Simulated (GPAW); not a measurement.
# Where the electrons go in Al₂Pt

Al₂Pt (space group Fm3̄m, No. 225); a = 5.948 Å. Plotted is the density by PBE in GPAW (a 450 eV cutoff and 7 × 7 × 7 k-points) minus the superposed densities of free spherical atoms, in a plane that holds the shortest Pt–Al distance. The cell and the atoms were relaxed with PBE first. Red marks more electrons than in the free atoms, blue fewer; grey discs hide the 0.65 Å about each nucleus in or near the plane. Values under −0.18 e/Å³, found near nuclei, share the last colour.

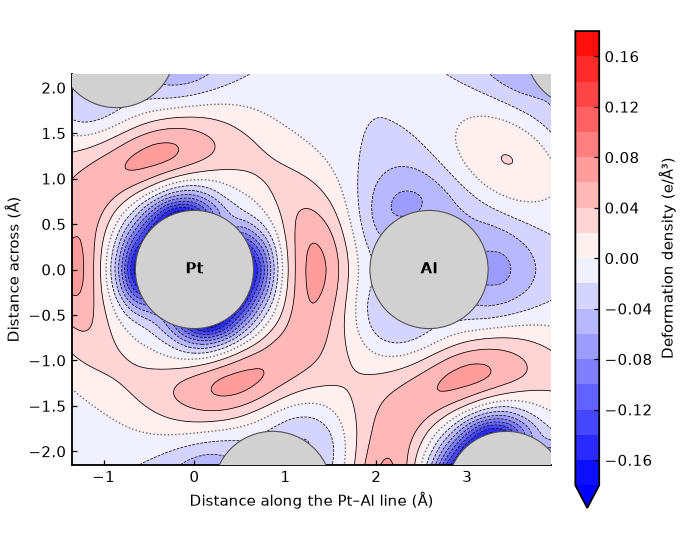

Pt and Al are 2.58 Å apart, and the deformation density between them is highest about halfway, at 0.072 e/Å³. Summed over the region nearest to each atom, the charges are Pt −0.06 e and Al +0.03 e (positive: electrons lost). The run says nothing on whether this crystal structure is the stable one.

Values given without a source come from calculations.

Run time: 28 s on 1 thread of Intel Xeon at 2.80GHz (Skylake/Cascade Lake), shared host (GPAW, SCF and density, PBE, Al2Pt, 3 atoms, k-mesh 7×7×7, cutoff 450 eV).
